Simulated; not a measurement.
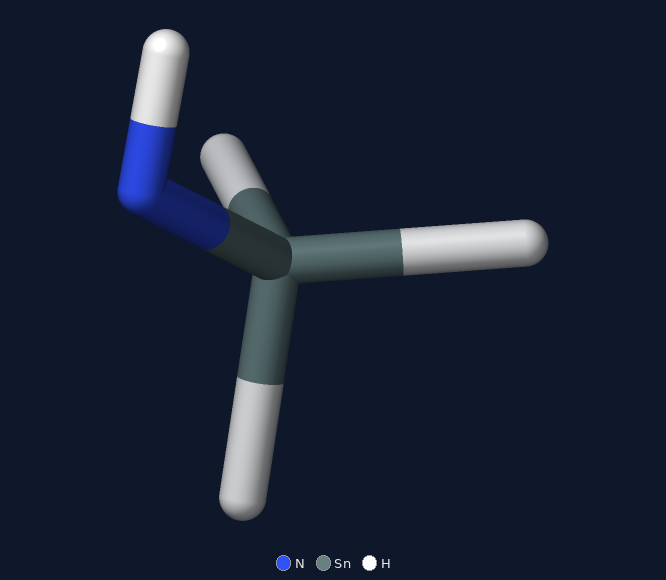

State: charge −1, singlet. Computed geometry: PBE0-D4/def2-TZVPD optimisation. No frequency run is at hand to confirm it as a minimum. Properties computed with RKS PBE0-D4/def2-TZVPPD, core potentials on Sn.

Computed properties:

The species is H₄NSn⁻ (`[NH-][SnH3]`).
- HOMO energy (Kohn–Sham orbital): −0.22 eV

The PBE0-D4/def2-TZVPPD run behind this (6 atoms in its input) took 1.6 s on 2 threads of Arm Neoverse V2. The host was shared, and the program was a development build.
